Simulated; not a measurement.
# PdS2: how the settings move a single-point run, part 2 of 2

How sensitive is a single-point run of PdS2 to its settings? A reference run comes first, then six runs with altered input. The cell is built on a prototype (CdI2 type) and needn't be the phase found in nature.

Reference level DFT, r2SCAN, plane waves, PAW. Earlier steps stand in the parts before.

## 9. Variant: dispersion rvv10

input.yaml reads:

```yaml
crystal:
  lattice:
    - [3.5597704411, 0.0, 0.0]
    - [-1.7798852205, 3.0828516336, 0.0]
    - [0.0, 0.0, 4.7665702562]
  atoms:
    - { symbol: Pd, position: [0.0, 0.0, 0.0] }
    - { symbol: S, position: [0.3333333333, 0.6666666667, 0.2582536223] }
    - { symbol: S, position: [0.6666666667, 0.3333333333, 0.7417463777] }
kpoints:
  mp_grid: { grid: [6, 6, 4] }
hamiltonian:
  xc: r2scan
  dispersion: rvv10
scf:
  occupations: { method: fermi_dirac, width: 0.02 }
  n_extra_bands: 4
output:
  forces: true
  stress: true
  eigenvalues: true
```

Command:

```sh
$ dft run input.yaml --threads 4 --pin off --max-ram 3686MiB --backend cpu --events-out ev --progress --plain --runs-dir out
```

The log of the run, cut to the lines that bear on the results:

```text
Warning: RAYON_NUM_THREADS=4 ignored (pool sized by the plan → 4); use --threads N
scf.n_extra_bands = 4 over 15 filled bands (N_el = 30.0): the run solves 19 bands
[...]
Pseudopotentials: kind: paw
Pseudopotential: Pd, paw, valence charge 18, recommended cutoff 500 eV (meta_gga), Pd.paw
Pseudopotential: S, paw, valence charge 6, recommended cutoff 500 eV (meta_gga), S.paw
Functional definition: r2SCAN+rVV10
[...]
Crystal: 3 atoms, lattice volume = 52.310 Å³
Basis set: ecut = 500 eV, 1349 PW (Γ), exchange–correlation on 120×120×160 points (64 copies of the dense FFT grid, shifted against one another)
Bands: 19, of which v1, the nominal top of the filled ones, is band 15 counted from 1 (14 counted from 0)
Symmetry: 12 space group operations
Space group: P-3m1 (ITA 164), of the structure as read, at distance tolerance 3.7e-5 Å
k-points: 24 of 144
[...]
rVV10 density: all electrons in the spheres
[...]
SCF iter   8: F=-8795.321225 eV  HF=-8795.321225 eV  |F-HF|=3.93e-10  |Δ(HF+E_count)|=   1.07e-8  Δρ=4.19e-6  dr2=1.08e-8  dr2_τ=5.15e-10  ethr=3.33e-10  ⟨swp⟩=5.3  Hψ=1873  notcnv=0
[...]
SCF converged after 8 iterations
Free energy (F): -8795.321225 eV
[...]
E sigma→0 (E₀):  -8795.320371 eV
Entropy (-TS):   -0.001707 eV (-0.569 meV/atom)
Fermi energy:    10.655227 eV
[...]
--- Forces (eV/Å), atoms counted from 1 ---
  atom   1  Pd     0.00000000     0.00000000     0.00000000
  atom   2  S      0.00000000     0.00000000     0.04027276
  atom   3  S     -0.00000000    -0.00000000    -0.04027276
[...]
--- Stress (GPa, compression-positive) ---
       -0.002191      -0.000000       0.000000
        0.000000      -0.002191       0.000000
       -0.000000       0.000000       0.131699
  P = ⅓ Tr σ = 0.0424 GPa (0.424 kbar)
--- Band table (eV; the first three rows and the last of 24) ---
  k-point 0: bands = ["-77.7238", "-42.6014", "-42.6014", "-42.5114", "-5.0375", "-1.9712", "3.5845", "4.2603", "4.2603", "6.5955", "6.5955", "8.2397", "9.6513", "9.6513", "11.1577", "11.7537", "11.7537", "15.4679", "17.5083"]
[...]
```

Run time: 3.4 s. Hardware: 4 threads of Arm Neoverse N1, shared host; peak memory 0.5 GiB.

Changing the dispersion term moves the energy by +911.2 meV/atom, and the pressure goes from 1.3 to 0.0 GPa and the largest force goes from 0.00 to 0.04 eV/Å. Cost: 3.4 s against 2.1 s.

## 10. Variant: occupations.method gaussian, occupations.width 0.2

input.yaml reads:

```yaml
crystal:
  lattice:
    - [3.5597704411, 0.0, 0.0]
    - [-1.7798852205, 3.0828516336, 0.0]
    - [0.0, 0.0, 4.7665702562]
  atoms:
    - { symbol: Pd, position: [0.0, 0.0, 0.0] }
    - { symbol: S, position: [0.3333333333, 0.6666666667, 0.2582536223] }
    - { symbol: S, position: [0.6666666667, 0.3333333333, 0.7417463777] }
kpoints:
  mp_grid: { grid: [6, 6, 4] }
hamiltonian:
  xc: r2scan
scf:
  occupations: { method: gaussian, width: 0.2 }
  n_extra_bands: 4
output:
  forces: true
  stress: true
  eigenvalues: true
```

Command:

```sh
$ dft run input.yaml --threads 4 --pin off --max-ram 3686MiB --backend cpu --events-out ev --progress --plain --runs-dir out
```

The log of the run, cut to the lines that bear on the results:

```text
Warning: RAYON_NUM_THREADS=4 ignored (pool sized by the plan → 4); use --threads N
scf.n_extra_bands = 4 over 15 filled bands (N_el = 30.0): the run solves 19 bands
[...]
Pseudopotentials: kind: paw
Pseudopotential: Pd, paw, valence charge 18, recommended cutoff 500 eV (meta_gga), Pd.paw
Pseudopotential: S, paw, valence charge 6, recommended cutoff 500 eV (meta_gga), S.paw
Functional definition: r2SCAN
[...]
Crystal: 3 atoms, lattice volume = 52.310 Å³
Basis set: ecut = 500 eV, 1349 PW (Γ), exchange–correlation on 108×108×144 points (64 copies of the dense FFT grid, shifted against one another)
Bands: 19, of which v1, the nominal top of the filled ones, is band 15 counted from 1 (14 counted from 0)
Symmetry: 12 space group operations
Space group: P-3m1 (ITA 164), of the structure as read, at distance tolerance 3.7e-5 Å
k-points: 24 of 144
[...]
SCF iter   8: F=-8798.063456 eV  HF=-8798.063456 eV  |F-HF|=1.29e-9  |Δ(HF+E_count)|=   2.68e-9  Δρ=3.76e-6  dr2=1.14e-8  dr2_τ=5.18e-10  ethr=3.33e-10  ⟨swp⟩=5.8  Hψ=1933  notcnv=0
[...]
SCF converged after 8 iterations
Free energy (F): -8798.063456 eV
[...]
E sigma→0 (E₀):  -8798.056077 eV
Entropy (-TS):   -0.014759 eV (-4.920 meV/atom)
Fermi energy:    10.634918 eV
[...]
--- Forces (eV/Å), atoms counted from 1 ---
  atom   1  Pd     0.00000000     0.00000000    -0.00000000
  atom   2  S      0.00000000     0.00000000    -0.02586272
  atom   3  S     -0.00000000    -0.00000000     0.02586272
[...]
--- Stress (GPa, compression-positive) ---
        1.296527       0.000000       0.000000
        0.000000       1.296527       0.000000
        0.000000       0.000000       1.533749
  P = ⅓ Tr σ = 1.3756 GPa (13.756 kbar)
--- Band table (eV; the first three rows and the last of 24) ---
  k-point 0: bands = ["-77.7311", "-42.6080", "-42.6080", "-42.5201", "-5.0171", "-1.9610", "3.6089", "4.2668", "4.2668", "6.5953", "6.5953", "8.2419", "9.6604", "9.6604", "11.1679", "11.7611", "11.7611", "15.5285", "17.5699"]
[...]
```

Run time: 2.1 s. Hardware: 4 threads of Arm Neoverse N1, shared host; peak memory 0.43 GiB.

Changing the smearing moves the energy by -0.7 meV/atom (σ→0 values), and the largest force goes from 0.00 to 0.03 eV/Å.

## 11. Variant: mp_grid.shift [0.5, 0.5, 0.5]

input.yaml reads:

```yaml
crystal:
  lattice:
    - [3.5597704411, 0.0, 0.0]
    - [-1.7798852205, 3.0828516336, 0.0]
    - [0.0, 0.0, 4.7665702562]
  atoms:
    - { symbol: Pd, position: [0.0, 0.0, 0.0] }
    - { symbol: S, position: [0.3333333333, 0.6666666667, 0.2582536223] }
    - { symbol: S, position: [0.6666666667, 0.3333333333, 0.7417463777] }
kpoints:
  mp_grid: { grid: [6, 6, 4], shift: [0.5, 0.5, 0.5] }
hamiltonian:
  xc: r2scan
scf:
  occupations: { method: fermi_dirac, width: 0.02 }
  n_extra_bands: 4
output:
  forces: true
  stress: true
  eigenvalues: true
```

Command:

```sh
$ dft run input.yaml --threads 4 --pin off --max-ram 3686MiB --backend cpu --events-out ev --progress --plain --runs-dir out
```

The log of the run, cut to the lines that bear on the results:

```text
Warning: crystal.symmetry: narrowed to the stabiliser of the k-point mesh — unitary ops 12 → 4; excluded 8 operations that carry a point of the 6×6×4 mesh (shift [0.5, 0.5, 0.5]) off the mesh (the run samples exactly the mesh kpoints.mp_grid names, as under crystal.symmetry.detect: false, [...]
Warning: RAYON_NUM_THREADS=4 ignored (pool sized by the plan → 4); use --threads N
scf.n_extra_bands = 4 over 15 filled bands (N_el = 30.0): the run solves 19 bands
[...]
Pseudopotentials: kind: paw
Pseudopotential: Pd, paw, valence charge 18, recommended cutoff 500 eV (meta_gga), Pd.paw
Pseudopotential: S, paw, valence charge 6, recommended cutoff 500 eV (meta_gga), S.paw
Functional definition: r2SCAN
[...]
Crystal: 3 atoms, lattice volume = 52.310 Å³
Basis set: ecut = 500 eV, 1349 PW (Γ), exchange–correlation on 108×108×144 points (64 copies of the dense FFT grid, shifted against one another)
Bands: 19, of which v1, the nominal top of the filled ones, is band 15 counted from 1 (14 counted from 0)
Symmetry: 4 space group operations
k-points: 42 of 144
[...]
SCF iter   1: F=—  HF=-8798.018350 eV  |F-HF|=—  |Δ(HF+E_count)|=         —  Δρ=9.27e-3  dr2=1.55e-2  dr2_τ=5.22e-2  ethr=1.77e-3  ⟨swp⟩=5.9  Hψ=4194  notcnv=0
[...]
SCF iter   8: F=-8798.055798 eV  HF=-8798.055798 eV  |F-HF|=1.09e-8  |Δ(HF+E_count)|=   2.12e-8  Δρ=5.55e-6  dr2=2.36e-8  dr2_τ=1.73e-9  ethr=3.33e-10  ⟨swp⟩=5.0  Hψ=3252  notcnv=0
[...]
SCF converged after 8 iterations
Free energy (F): -8798.055798 eV
[...]
E sigma→0 (E₀):  -8798.055327 eV
Entropy (-TS):   -0.000942 eV (-0.314 meV/atom)
Fermi energy:    10.698027 eV
[...]
--- Forces (eV/Å), atoms counted from 1 ---
  atom   1  Pd     0.00000000     0.00000000     0.00000000
  atom   2  S      0.01017153    -0.00587253    -0.03379833
  atom   3  S     -0.01017153     0.00587253     0.03379833
[...]
--- Stress (GPa, compression-positive) ---
        1.163154       0.142097       0.001985
        0.142097       1.327233      -0.001146
        0.001985      -0.001146       1.456449
  P = ⅓ Tr σ = 1.3156 GPa (13.156 kbar)
--- Band table (eV; the first three rows and the last of 42) ---
  k-point 0: bands = ["-77.7580", "-42.6383", "-42.6338", "-42.5448", "-4.7050", "-2.2244", "3.9294", "4.3974", "4.6084", "6.3308", "6.4119", "7.9873", "8.8251", "9.3858", "10.3919", "11.8411", "12.0106", "16.7574", "18.2594"]
[...]
```

Run time: 3.3 s. Hardware: 4 threads of Arm Neoverse N1, shared host; peak memory 0.46 GiB.

Changing the k-point mesh moves the energy by -0.3 meV/atom, and the largest force goes from 0.00 to 0.04 eV/Å. Sampling errors of the energy have no fixed sign. Cost: 3.3 s against 2.1 s.

## 12. Comparison

This closing draws on all 2 parts.

```tsv
run	ending	energy change	pressure (GPa)	gap (eV)	force (eV/Å)	cycles	time
reference	converged	0	1.3	0.00	0.00	8	2.1 s
1: spin_polarized true, initial_magnetization 0.5	converged	0.0 meV/atom	1.3	0.00	0.00	17	7.1 s
2: dr2_threshold 0.0001	converged	0.0 meV/atom	1.3	0.00	0.00	6	2.1 s
3: spin_polarized true, initial_magnetization 6.0	converged	0.0 meV/atom	1.3	0.00	0.00	19	7.8 s
4: dispersion rvv10	converged	+911.2 meV/atom (offset of the dispersion model)	0.0	0.00	0.04	8	3.4 s
5: occupations.method gaussian, occupations.width 0.2	converged	-0.7 meV/atom (σ→0)	1.4	0.00	0.03	8	2.1 s
6: mp_grid.shift [0.5, 0.5, 0.5]	converged	-0.3 meV/atom	1.3	0.00	0.04	8	3.3 s
```

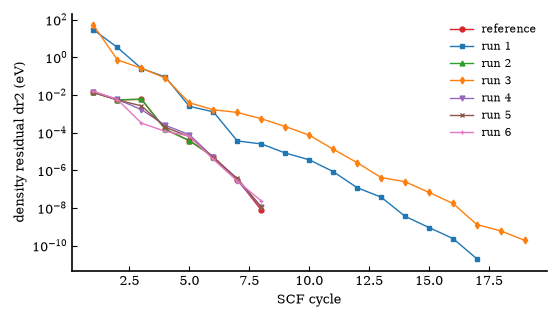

Residual by cycle in the longest SCF loop of each run; runs are numbered as in the table.

What this shows: Of the variants the dearest is «spin_polarized true, initial_magnetization 6.0» (7.8 s), the cheapest «dr2_threshold 0.0001» (2.1 s), on a shared host.
